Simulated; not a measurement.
System: TiBr$_{3}$, space group P-6m2 (No. 187), 4 atoms in the cell.

```yaml
crystal:
  lattice:
    - [7.90991, 0.00000, 0.00000]
    - [-3.95495, 6.85018, 0.00000]
    - [0.00000, 0.00000, 3.32096]
  atoms:
    - { symbol: Ti, position: [0.00000, 0.00000, 0.50000] }
    - { symbol: Br, position: [0.14468, 0.85532, 0.00000] }
    - { symbol: Br, position: [0.14468, 0.28936, 0.00000] }
    - { symbol: Br, position: [0.71064, 0.85532, 0.00000] }
```

DFT PBE, scalar-relativistic, plane waves, PAW, spin-polarised, 6×6×14 k mesh.

What will the band structure and density of states look like? The path is Γ–M–K–Γ–A–L–H–A|L–M|H–K.

A metal: bands cross the Fermi level along this path. At M the nearest levels lie 0.27 eV below and 0.34 eV above the Fermi level. The density of states at the Fermi level isn't well fixed here: it changes fast, and within 0.3 eV it runs from 0.97 to 3.1 per eV and cell. The two spin channels differ: the cell has a net moment of 0.6 μB, with spin up in the majority.

The structure is an invented one, so it need not be a known or stable phase.

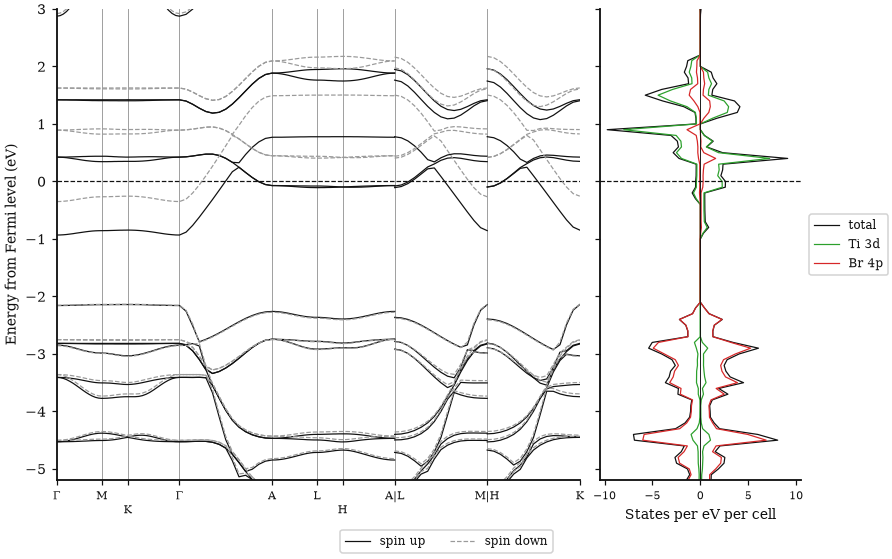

Band structure and density of states. Energies are counted from the Fermi level. The partial curves are projected on Löwdin-orthogonalised atomic shells. Spin-down states are drawn negative.

Time and hardware: a run of the calculation behind this (4 atoms in its input, 3 SCF iterations) took 3.1 min (wall time) on one thread of Arm Neoverse V2, with a peak memory of 0.8 GiB. Command: `dft run input.yaml --threads 1 --pin off --max-ram 2560MiB --backend cpu --events-out ev --progress --plain --runs-dir out`. The host was shared, so the time is rough. The program was a development build.
